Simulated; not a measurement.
**The stack of 2H-MoSSe under Ta2CF2 MXene, shifted by two thirds of the diagonal under a gate**

Aim: charge, voltage and capacitance of the stack of 2H-MoSSe under Ta2CF2 MXene, shifted by two thirds of the diagonal in a field-effect set-up.

Calculated with an electronic-structure code; plane-wave DFT, PBE-D3(BJ), built-in PAW.

### 1. The structure

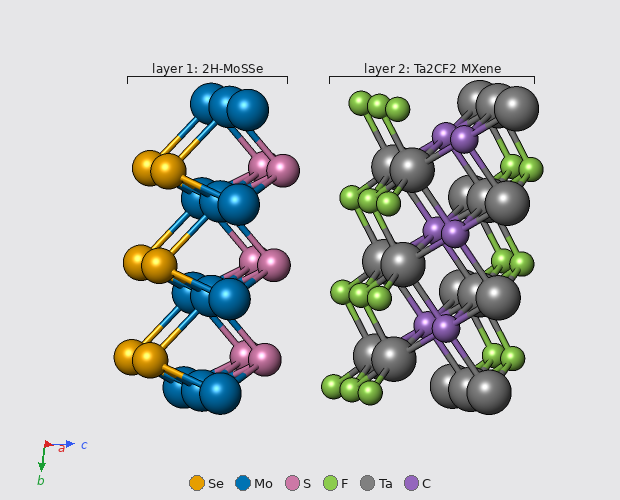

Start, viewed from the side, with the c axis across the page; selenium orange, molybdenum blue, sulfur pink, fluorine green, tantalum grey, carbon purple. 2×3×1 cells are drawn. Bonds to atoms that aren't drawn are left out. Some periodic images of atoms are drawn too.

The cell holds 8 atoms: 1 Se, 1 Mo, 1 S, 2 F, 2 Ta and 1 C. Its edges and angles: a = 3.238 Å, b = 3.238 Å, c = 52.429 Å, α = 90.0°, β = 90.0°, γ = 120.0°. Regions: layer 1: 2H-MoSSe, 3 atoms (1 Se, 1 Mo and 1 S); layer 2: Ta2CF2 MXene, 5 atoms (2 F, 2 Ta and 1 C). Vacuum lies along c.

### 2. Relaxation

The starting cell is a guess, so the in-plane lattice and the atoms are relaxed first, with the slab cut off from its images along the normal.

input.yaml reads:

```yaml
crystal:
  lattice:
    - [3.23804, 0.0, 0.0]
    - [-1.61902, 2.8042248985, 0.0]
    - [0.0, 0.0, 52.4288214091]
  atoms:
    - { symbol: Se, position: [0.3333333333, 0.6666666667, 0.3976820275] }
    - { symbol: Mo, position: [0.0, 0.0, 0.4321749918] }
    - { symbol: S, position: [0.3333333333, 0.6666666667, 0.4623997016] }
    - { symbol: F, position: [0.0, 0.0, 0.5167591155] }
    - { symbol: Ta, position: [0.3333333333, 0.6666666667, 0.5352594322] }
    - { symbol: C, position: [0.6666666667, 0.3333333333, 0.559538544] }
    - { symbol: Ta, position: [0.0, 0.0, 0.5838176558] }
    - { symbol: F, position: [0.3333333333, 0.6666666667, 0.6023179725] }
  periodic: [true, true, false]
kpoints:
  mp_grid: { grid: [12, 12, 1] }
hamiltonian:
  xc: pbe
  dispersion: d3bj
scf:
  occupations: { method: fermi_dirac, width: 0.05 }
  convergence: { dr2_threshold: 1.0e-09 }
relax:
  f_tol: 0.004
  max_steps: 90
  cell: {}
output:
  write_potential: true
  write_density: true
  volumetric_format: npy
```

Launch:

```
> dft run input.yaml --threads 4 --pin off --max-ram 12288MiB --backend cpu --events-out ev --progress --plain --runs-dir out
```

Numbers of over 12 decimals in the logs are rounded to 6 here.

Output:

```text
Warning: relax.cell: scf.convergence.dr2_threshold = 1e-9 eV is looser than the 1.86183318599e-10 eV advised for a relaxation that steers and ends on the stress (1e-10 eV for each atom of the cell: 8, times the square of relax.cell.stress_2d_tol = 0.05 N/m over 20.7 Å (the atoms' height at the walk's start and 5 Å past either face), 2.412e-2 GPa, over a crystal's default 0.05). What an SCF threshold leaves in a stress goes as its square root, and in the free energy as the threshold itself, and one threshold admits the most on a small cell: [figures from the program's tests cut] Set scf.convergence.dr2_threshold to 1.86183318599e-10 eV or tighter. [rest of the remark cut]
Engine: dft, aarch64-unknown-linux-gnu
Pseudopotentials: kind: paw
Pseudopotential: Se, paw, valence charge 16, recommended cutoff 420 eV (normal), Se.paw
Pseudopotential: Mo, paw, valence charge 14, recommended cutoff 420 eV (normal), Mo.paw
Pseudopotential: S, paw, valence charge 6, recommended cutoff 420 eV (normal), S.paw
Pseudopotential: F, paw, valence charge 7, recommended cutoff 420 eV (normal), F.paw
Pseudopotential: Ta, paw, valence charge 13, recommended cutoff 420 eV (normal), Ta.paw
Pseudopotential: C, paw, valence charge 4, recommended cutoff 420 eV (normal), C.paw
Functional definition: PBE
  parameter kappa = 0.804
  parameter beta = 0.066725
  exchange = pbe_x(kappa = kappa, mu = beta*pi^2/3)
  correlation = pbe_c(beta = beta)
Crystal: 8 atoms, lattice volume = 476.064 Å³
Basis set: ecut = 420 eV, 9487 PW (Γ), exchange–correlation on 48×48×720 points (8 copies of the dense FFT grid, shifted against one another)
Bands: 48, of which v1, the nominal top of the filled ones, is band 40 counted from 1 (39 counted from 0)
Symmetry: 6 space group operations
Space group: P3m1 (ITA 156), of the structure as read, at distance tolerance 7.8e-5 Å
k-points: 19 of 144 (time reversal used)
Non-local potential: Se, projectors of the file, l = 0: 2, l = 1: 2, l = 2: 3, l = 3: 1
Non-local potential: Mo, projectors of the file, l = 0: 3, l = 1: 2, l = 2: 2, l = 3: 1
Non-local potential: S, projectors of the file, l = 0: 2, l = 1: 2, l = 2: 2
Non-local potential: F, projectors of the file, l = 0: 2, l = 1: 2, l = 2: 1
Non-local potential: Ta, projectors of the file, l = 0: 3, l = 1: 2, l = 2: 2, l = 3: 1
Non-local potential: C, projectors of the file, l = 0: 2, l = 1: 2, l = 2: 1
PAW form: soft (Blöchl's): semilocal exchange-correlation on the pseudo side does not see the compensation charge
PAW one-centre angular grid: Se, 590 points (default); XC on 64 Gauss nodes
PAW one-centre angular grid: Mo, 590 points (default); XC on 64 Gauss nodes
PAW one-centre angular grid: S, 110 points (default); XC on 64 Gauss nodes
PAW one-centre angular grid: F, 110 points (default); XC on 64 Gauss nodes
PAW one-centre angular grid: Ta, 590 points (default); XC on 64 Gauss nodes
PAW one-centre angular grid: C, 110 points (default); XC on 64 Gauss nodes
Initial density: superposition of atomic densities (neutral atoms: chi_scale 0, normalization atom), corrected by the library's trained network
Initial wavefunctions: pseudopotential atomic-orbital guess
Functional: x = pbe(κ = 0.804, μ = 0.219515), c = pbe(β = 0.066725)
SCF iter   1: F=—  HF=-33063.681724 eV  |F-HF|=—  |Δ(HF+E_count)|=         —  Δρ=4.10e-3  dr2=9.90e-1  ethr=1.77e-3  ⟨swp⟩=14.9  Hψ=5735  notcnv=0
preconditioner: auto → LDOS  [metal: Δε(μ)=0.055 eV  Ē_g=8.153 eV  σ=0.050 eV  W_gap=0.25  n_scr=32 (ndim 8)  ℏωp=11.0 eV  f_vac=0.732  D(μ)=4.61/eV (n_scr^D=22)  β→1.0]
SCF iter   2: F=—  HF=-33063.631739 eV  |F-HF|=—  |Δ(HF+E_count)|=   5.00e-2  Δρ=2.29e-3  dr2=1.25e-1  ethr=1.24e-3  ⟨swp⟩=3.9  Hψ=1754  notcnv=0
SCF iter   3: F=—  HF=-33063.631198 eV  |F-HF|=—  |Δ(HF+E_count)|=   5.41e-4  Δρ=1.07e-3  dr2=2.06e-2  ethr=1.56e-4  ⟨swp⟩=3.8  Hψ=1940  notcnv=0  defer=1
SCF iter   4: F=—  HF=-33063.629594 eV  |F-HF|=—  |Δ(HF+E_count)|=   1.60e-3  Δρ=3.66e-4  dr2=2.73e-3  ethr=2.57e-5  ⟨swp⟩=3.1  Hψ=1869  notcnv=0
SCF iter   5: F=—  HF=-33063.629685 eV  |F-HF|=—  |Δ(HF+E_count)|=   9.11e-5  Δρ=1.71e-4  dr2=5.95e-4  ethr=3.42e-6  ⟨swp⟩=2.9  Hψ=1611  notcnv=0
SCF iter   6: F=—  HF=-33063.629759 eV  |F-HF|=—  |Δ(HF+E_count)|=   7.45e-5  Δρ=7.06e-5  dr2=2.55e-4  ethr=7.44e-7  ⟨swp⟩=2.8  Hψ=1477  notcnv=0
SCF iter   7: F=—  HF=-33063.629765 eV  |F-HF|=—  |Δ(HF+E_count)|=   5.27e-6  Δρ=4.36e-5  dr2=2.65e-5  ethr=3.19e-7  ⟨swp⟩=2.4  Hψ=1244  notcnv=0
SCF iter   8: F=—  HF=-33063.629750 eV  |F-HF|=—  |Δ(HF+E_count)|=   1.45e-5  Δρ=1.08e-5  dr2=2.32e-6  ethr=3.31e-8  ⟨swp⟩=3.0  Hψ=1712  notcnv=0
SCF iter   9: F=—  HF=-33063.629566 eV  |F-HF|=—  |Δ(HF+E_count)|=   1.84e-4  Δρ=4.97e-6  dr2=3.16e-7  ethr=2.90e-9  ⟨swp⟩=3.1  Hψ=1842  notcnv=0
SCF iter  10: F=—  HF=-33063.629566 eV  |F-HF|=—  |Δ(HF+E_count)|=   3.99e-8  Δρ=1.65e-6  dr2=9.06e-8  ethr=3.95e-10  ⟨swp⟩=3.0  Hψ=1789  notcnv=0
SCF iter  11: F=—  HF=-33063.629566 eV  |F-HF|=—  |Δ(HF+E_count)|=   4.30e-8  Δρ=6.57e-7  dr2=2.03e-8  ethr=1.13e-10  ⟨swp⟩=2.9  Hψ=1639  notcnv=0
SCF iter  12: F=—  HF=-33063.629566 eV  |F-HF|=—  |Δ(HF+E_count)|=   6.79e-9  Δρ=2.56e-7  dr2=5.17e-9  ethr=2.54e-11  ⟨swp⟩=2.8  Hψ=1416  notcnv=0
SCF iter  13: F=-33063.629566 eV  HF=-33063.629566 eV  |F-HF|=3.78e-10  |Δ(HF+E_count)|=   3.55e-9  Δρ=1.01e-7  dr2=9.13e-11  ethr=1.25e-12  ⟨swp⟩=10.9  Hψ=7997  notcnv=0
SCF 1 converged in 13 iterations: F = -33063.629566 eV  dr2 = 9.13e-11
  greatest PAW one-centre occupation: 1.000 electrons in one spin orbital (limit 2), on the Se atom at site 0 (counted from 0), in its partial waves of l = 2
relax step   1: F+E_penalty+E_count = -33063.62956634 eV  Δ(F+E_penalty+E_count) = +0.000e0 eV  max|allowed force component| = 7.828e0 eV/Å  Δτ_max = 0.0000 Å  P = +1.589 N/m  Ω = 476.064 Å³  fix = [c, alpha, beta]  reactions: c +0.000 N/m  (13 SCF iters, accepted)
Crystal: 8 atoms, lattice volume = 474.448 Å³
Basis set: ecut = 420 eV, 9439 PW (Γ), exchange–correlation on 48×48×720 points (8 copies of the dense FFT grid, shifted against one another)
Initial density: handed on by an earlier stage of this run
Initial wavefunctions: those handed on with the density
iter 1 solved again at ethr=9.67e-4 eV; its pass at ethr=3.10e-3 eV (dr2=7.73e-1 eV) is discarded
SCF iter   1: F=—  HF=-33066.044704 eV  |F-HF|=—  |Δ(HF+E_count)|=         —  Δρ=8.61e-3  dr2=7.90e-1  ethr=9.67e-4  ⟨swp⟩=2.1  Hψ=6162  notcnv=0  defer=1
[...]
relax step   5: F+E_penalty+E_count = -33066.24376115 eV  Δ(F+E_penalty+E_count) = -4.019e-3 eV  max|allowed force component| = 6.392e-2 eV/Å  Δτ_max = 0.0725 Å  P = -0.345 N/m  Ω = 465.933 Å³  energy of the carried Pulay correction = +4.140e-3 eV  fix = [c, alpha, beta]  reactions: c -0.000 N/m  (11 SCF iters, accepted)
relax step   6: F+E_penalty+E_count = -33066.24536405 eV  Δ(F+E_penalty+E_count) = -1.603e-3 eV  max|allowed force component| = 3.587e-2 eV/Å  Δτ_max = 0.0308 Å  P = +0.033 N/m  Ω = 464.794 Å³  energy of the carried Pulay correction = +4.611e-3 eV  fix = [c, alpha, beta]  reactions: c +0.000 N/m  (10 SCF iters, accepted)
relax step   7: F+E_penalty+E_count = -33066.24536549 eV  Δ(F+E_penalty+E_count) = -1.444e-6 eV  max|allowed force component| = 1.239e-2 eV/Å  Δτ_max = 0.0015 Å  P = +0.002 N/m  Ω = 464.889 Å³  energy of the carried Pulay correction = +4.571e-3 eV  fix = [c, alpha, beta]  reactions: c +0.000 N/m  (7 SCF iters, accepted)
relax step   8: F+E_penalty+E_count = -33066.24537568 eV  Δ(F+E_penalty+E_count) = -1.019e-5 eV  max|allowed force component| = 1.666e-3 eV/Å  Δτ_max = 0.0006 Å  P = +0.003 N/m  Ω = 464.882 Å³  energy of the carried Pulay correction = +4.574e-3 eV  fix = [c, alpha, beta]  reactions: c +0.000 N/m  (6 SCF iters, accepted)
relax step   9: F+E_penalty+E_count = -33066.24129069 eV  Δ(F+E_penalty+E_count) = +4.085e-3 eV  max|allowed force component| = 1.747e-3 eV/Å  Δτ_max = 0.0000 Å  P = -0.077 N/m  Ω = 464.882 Å³  fix = [c, alpha, beta]  reactions: c -0.000 N/m  stress off target by 7.71e-2 N/m on what of the cell is left free  SCF on the basis re-selected at this cell (its energy is not comparable with the rows above)  (6 SCF iters)
relax step  10: F+E_penalty+E_count = -33066.24138093 eV  Δ(F+E_penalty+E_count) = -9.024e-5 eV  max|allowed force component| = 1.665e-3 eV/Å  Δτ_max = 0.0009 Å  P = -0.001 N/m  Ω = 464.702 Å³  energy of the carried Pulay correction = +8.057e-5 eV  fix = [c, alpha, beta]  reactions: c -0.000 N/m  (7 SCF iters, accepted)
iter 1 solved again at ethr=9.02e-8 eV; its pass at ethr=3.10e-3 eV (dr2=7.22e-5 eV) is discarded
SCF iter   1: F=—  HF=-33066.241494 eV  |F-HF|=—  |Δ(HF+E_count)|=         —  Δρ=2.46e-6  dr2=8.47e-9  ethr=9.02e-8  ⟨swp⟩=7.3  Hψ=10476  notcnv=0
eigensolver tolerance schedule: the retry pair's looser diagonalisation over-reported the residual by 8518.45 of it (diagonalisation noise at 0.33 of the residual, at the tolerance the schedule requests for it); recorded, not acted on — ethr = c·dr2/N_el stays at c = 1.0e-1
SCF iter   2: F=—  HF=-33066.241260 eV  |F-HF|=—  |Δ(HF+E_count)|=   2.34e-4  Δρ=2.69e-6  dr2=3.01e-8  ethr=1.06e-11  ⟨swp⟩=7.2  Hψ=4209  notcnv=0
SCF iter   3: F=—  HF=-33066.241260 eV  |F-HF|=—  |Δ(HF+E_count)|=   6.72e-9  Δρ=6.16e-7  dr2=1.32e-9  ethr=1.06e-11  ⟨swp⟩=3.5  Hψ=2019  notcnv=0
SCF iter   4: F=—  HF=-33066.241260 eV  |F-HF|=—  |Δ(HF+E_count)|=  7.71e-10  Δρ=3.35e-7  dr2=1.68e-9  ethr=1.25e-12  ⟨swp⟩=18.7  Hψ=8586  notcnv=0
SCF iter   5: F=-33066.241260 eV  HF=-33066.241260 eV  |F-HF|=8.80e-10  |Δ(HF+E_count)|=  8.73e-11  Δρ=8.27e-8  dr2=5.48e-11  ethr=1.25e-12  ⟨swp⟩=9.2  Hψ=6719  notcnv=0
SCF 11 converged in 5 iterations: F = -33066.241260 eV  dr2 = 5.48e-11
relax step  11: F+E_penalty+E_count = -33066.24125995 eV  Δ(F+E_penalty+E_count) = +1.210e-4 eV  max|allowed force component| = 1.662e-3 eV/Å  Δτ_max = 0.0000 Å  P = -0.002 N/m  Ω = 464.702 Å³  fix = [c, alpha, beta]  reactions: c -0.000 N/m  stress off target by 2.23e-3 N/m on what of the cell is left free  SCF on the basis re-selected at this cell (its energy is not comparable with the rows above)  (5 SCF iters)
basis re-selected at this cell: Δ(F+E_penalty+E_count) = +1.210e-4 eV, ΔP = -0.002 N/m vs the last step (what re-selecting the basis moved, of the pressure what is left beyond the Pulay correction that the steps carried, after the strain that the cell walked since its last selection, with what the two solves' SCF thresholds leave and, on support functions, any second-order correction that the steps lacked; it is no m [...]
WARN: The output density's exchange-correlation potential varies sharply where the density is thin. Do not read a vacuum level from v_tot or v_xc, or from such a field of the output density. On a cell that repeats whose density bears no net charge and no dipole along the vacuum's axis use v_es (v_loc + v_h of the components); under efield.dipole_correction with no amplitude use v_es + v_field, which holds any externa [...]
SCF converged after 5 iterations
Free energy (F): -33066.241260 eV
Harris-Foulkes:  -33066.241260 eV  (|F-HF|=8.80e-10)
Internal energy: -33066.228830 eV  (E = F + TS)
E sigma→0 (E₀):  -33066.235045 eV
Entropy (-TS):   -0.012430 eV (-1.554 meV/atom)
Fermi energy:    -3.718939 eV
--- Per-component energies (eV) ---
  E_band       = -2224.345015
  E_kinetic    = 1908.531870
  E_local      = -573085.856096  (includes V_loc(G=0)·N_el)
  E_nonlocal   = -220.660366
  E_hartree    = 285279.989535
  E_xc         = -1032.453833
  E_vxc        = -1090.983093  (∫ρ·V_xc dr)
  E_paw        = -23006.812947  (= ΣΔE_a)
  E_vpaw       = -295.358786  (= ΣTr[D̂ρ^β])
  E_aug_tail   = 0.003898  (compensation charges beyond the density's cutoff)
  E_ewald      = 277093.389117
  E_disp       = -2.360007  (pairwise vdW)
  E_smearing   = -0.012430  (= −TS)
  E_closure    = -0.000000  (closes the sum)
  Σ components = -33066.241260   (vs F -33066.241260, Δ=0.00e0)
--- Forces (eV/Å), atoms counted from 1 ---
  atom   1  Se     0.00000000    -0.00000000    -0.00061323
  atom   2  Mo    -0.00000000     0.00000000     0.00069218
  atom   3  S      0.00000000    -0.00000000    -0.00027115
  atom   4  F      0.00000000     0.00000000    -0.00110100
  atom   5  Ta     0.00000000    -0.00000000    -0.00033333
  atom   6  C      0.00000000    -0.00000000     0.00016124
  atom   7  Ta     0.00000000     0.00000000    -0.00019746
  atom   8  F     -0.00000000    -0.00000000     0.00166215
  max |Σ_I F_I| component: 6.04e-7 eV/Å
--- 2D stress c σ (N/m, compression-positive) ---
       -0.002229       0.000000      -0.000000
        0.000000      -0.002229      -0.000000
       -0.000000      -0.000000      -0.000000
  P = ½ c Tr σ = -0.0022 N/m
--- Band table (eV; the first three rows and the last of 19) ---
  k-point 0: bands = [... 36 lower, -6.4234, -5.5106, -5.5106, -5.4903, -4.2553, -3.0732, -2.4225, -2.4225, ... 4 higher]
  k-point 1: bands = [... 36 lower, -6.3953, -5.7399, -5.5070, -5.3491, -4.2267, -2.7865, -2.6148, -2.5874, ... 4 higher]
  k-point 2: bands = [... 36 lower, -6.5029, -6.2341, -5.6849, -4.8927, -4.1597, -3.2175, -2.9366, -2.7046, ... 4 higher]
  k-point 18: bands = [... 36 lower, -7.5636, -5.3292, -4.8981, -4.4284, -4.3762, -3.5940, -2.5740, -1.9661, ... 4 higher]
  the weakly bound empty levels are not read free of the cell's end (no_gap_told)
--- Relaxed structure (9 steps of the walk, 9 accepted, 2 SCFs on fresh bases) ---
  F+E_penalty+E_count = -33066.24125995 eV   max|allowed force component| = 1.662e-3 eV/Å   (the final SCF, on the basis selected at the relaxed cell)
  cell:  # Å, volume = 464.7017 Å³
    - [3.199166, 0, 0]
    - [-1.599583, 2.770559, 0]
    - [0, 0, 52.4288214091]
  atoms:
    - { symbol: Se, position: [0.333333, 0.666667, 0.399834] }
    - { symbol: Mo, position: [-8.219367372571777e-17, 1.763635533802044e-17, 0.432623] }
    - { symbol: S, position: [0.333333, 0.666667, 0.461882] }
    - { symbol: F, position: [-9.416265547583095e-17, 1.7636355338020475e-17, 0.512213] }
    - { symbol: Ta, position: [0.333333, 0.666667, 0.538218] }
    - { symbol: C, position: [0.666667, 0.333333, 0.559026] }
    - { symbol: Ta, position: [-9.310280400455971e-17, 1.7636355338020505e-17, 0.579714] }
    - { symbol: F, position: [0.333333, 0.666667, 0.606440] }
```

The job ended after 3.2 min (4 threads of Arm Neoverse V1, shared host; peak memory 1.1 GiB).

This run has no spin polarisation, although Mo can carry a moment.

Relaxation path:

| step | energy less that of the first step (eV) | largest force component (eV/Å) | volume (Å³) |
| --- | --- | --- | --- |
| 1 | 0.0000 | 7.8283 | 476.06 |
| 2 | -2.3023 | 2.1273 | 474.45 |
| 3 | -2.5789 | 1.2432 | 458.45 |
| 4 | -2.6102 | 0.3601 | 465.36 |
| 5 | -2.6142 | 0.0639 | 465.93 |
| 6 | -2.6158 | 0.0359 | 464.79 |
| 7 | -2.6158 | 0.0124 | 464.89 |
| 8 | -2.6158 | 0.0017 | 464.88 |
| 9* | -2.6117 | 0.0017 | 464.88 |
| 10 | -2.6118 | 0.0017 | 464.70 |
| 11* | -2.6117 | 0.0017 | 464.70 |

Relaxation steps marked * repeat the geometry before them on a plane-wave basis chosen anew for their cell, so energy and pressure can jump there.

The run keeps the 6 symmetry operations that it works with, so distortions that break them were not tested.

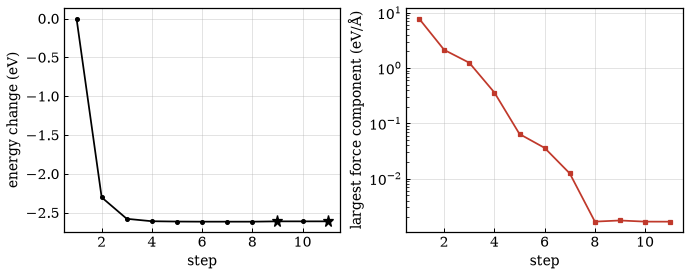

Energy and largest force along the relaxation. Stars mark steps on a basis chosen anew.

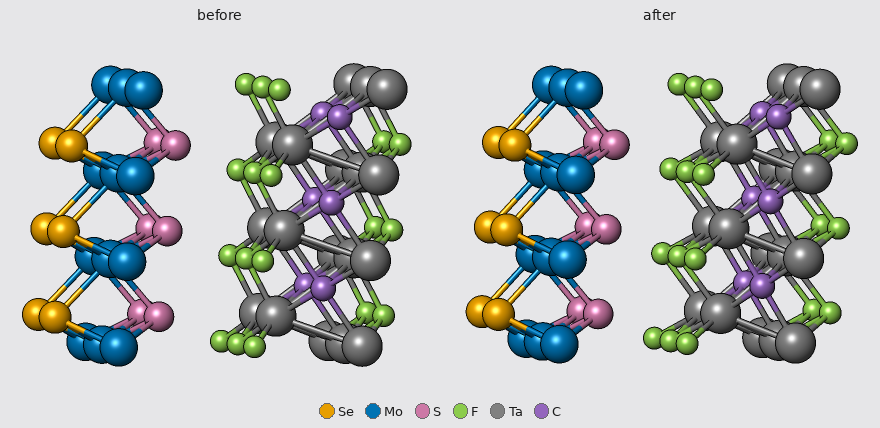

The structure before and after the relaxation, drawn at the same scale. Bonds to atoms that aren't drawn are left out.

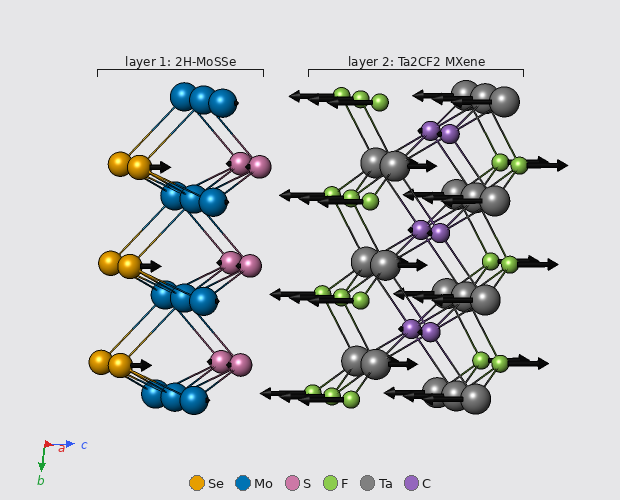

Displacements in the relaxation, exaggerated, measured against the changing cell; the longest in the cell stands for 0.24 Å. Bonds to atoms that aren't drawn are left out. 2×3×1 cells are drawn. Some periodic images of atoms are drawn too.

| cell as run | before | after | change |
| --- | --- | --- | --- |
| a (Å) | 3.238 | 3.199 | -1.2 % |
| b (Å) | 3.238 | 3.199 | -1.2 % |

The atoms that moved most (Å, along periodic axes as changes of fractional coordinates times the final cell, across vacuum about the mean position):

| atom | dx | dy | dz | length |
| --- | --- | --- | --- | --- |
| F4 | 0.000 | 0.000 | -0.238 | 0.238 |
| F8 | 0.000 | 0.000 | 0.216 | 0.216 |
| Ta7 | 0.000 | 0.000 | -0.215 | 0.215 |
| Ta5 | 0.000 | 0.000 | 0.155 | 0.155 |
| Se1 | 0.000 | 0.000 | 0.113 | 0.113 |
| S3 | 0.000 | 0.000 | -0.027 | 0.027 |
| C6 | 0.000 | 0.000 | -0.027 | 0.027 |
| Mo2 | 0.000 | 0.000 | 0.023 | 0.023 |

This step gave:

```yaml
energy_at_zero_smearing: -33066.2350 eV
```

The lattice constant a goes from 3.238 to 3.199 Å.

(Part 1 of 4 ends here.)

[Logs are printed without paths, hosts, clocks, repeated set-up lines and the standing remarks that a program may print on its own settings, such as how far it seeks lower states.]

[Hosts, paths, dates, database ids (printed as entryN), source tags and the programs' standing remarks are cut or masked in the printed files.]

[Maps of the electrostatic potential energy from the program leave out the sawtooth potential of an applied field or a dipole correction, so their vacuum need not be flat; planar profiles and work functions include it.]
